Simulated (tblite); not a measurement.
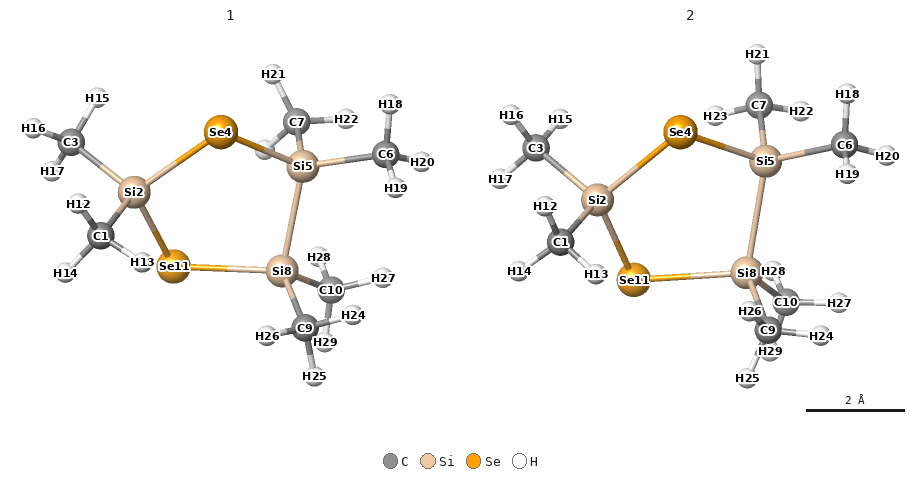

Two geometries of C6H18Se2Si3, drawn at one scale. One is the start of a relaxation, the other its converged end. Style: ball-and-stick. Shown at a tilt.

Level of theory: GFN2-xTB geometry optimisation, gas phase in tblite 0.8.0. 

Which of the two is the end point?

Answer. Structure 2 is the relaxed one. Over 141 geometry steps the energy falls by 0.883 eV. H23 moves most after the best rigid fit: 0.74 Å. By element the largest moves are H 0.74 Å, C 0.35 Å, Se 0.27 Å, Si 0.18 Å. Among the contacts that change: Si5–Si8 2.237 → 2.363 Å, Si8–Se11 2.260 → 2.346 Å, Se4–Si5 2.267 → 2.349 Å, Si8–C9 1.852 → 1.911 Å. Bond angles that change, for instance: C7–Si5–Si8 105.4° → 114.0°, Si5–Si8–C10 106.0° → 114.3°, Se4–Si5–C6 113.6° → 105.9°. Among other motions, torsion angles change about Si8–C9 by about 35°, Si2–C3 by about 25°, Si5–C7 by about 25°.

Time and hardware: the GFN2-xTB geometry optimisation behind this (29 atoms in its input) needed 3.1 s (wall time) on one thread of Arm Neoverse V1, with a peak memory of 0.18 GiB. The host was shared, so the time is rough.
